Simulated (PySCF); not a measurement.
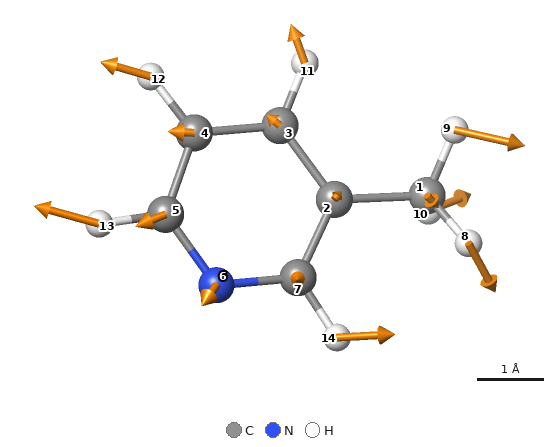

A relaxation of C6H7N. The starting structure is drawn; orange arrows show the displacements, magnified 30 times. The two geometries are superimposed by the best rigid fit.

The picture is a ball-and-stick view, seen at a tilt.

The start comes from GFN2-xTB.

Method: PySCF 2.14.0, density-fitted response routines, PBE0-D3(BJ)/def2-SVP geometry optimisation, gas phase. 

> Atoms of which element are displaced furthest, and by how much?

Hydrogen: up to 0.037 Å, against 0.017 Å for carbon.

> What happened in the run?

Over 4 geometry steps the energy falls by 3.67 kJ/mol. The largest force component goes from 0.54 to 0.015 eV/Å. The largest move after the best rigid fit is that of H9, 0.037 Å. By element the largest moves are H 0.037 Å, C 0.017 Å, N 0.017 Å. Near-neighbour distances that change, for instance: C5–H13 1.082 → 1.096 Å, C3–H11 1.081 → 1.094 Å, C1–H10 1.090 → 1.103 Å, C5–N6 1.322 → 1.330 Å.

Run time: the PBE0-D3(BJ)/def2-SVP geometry optimisation behind this (14 atoms in its input) took 26 s of wall time on one thread (processor not recorded).
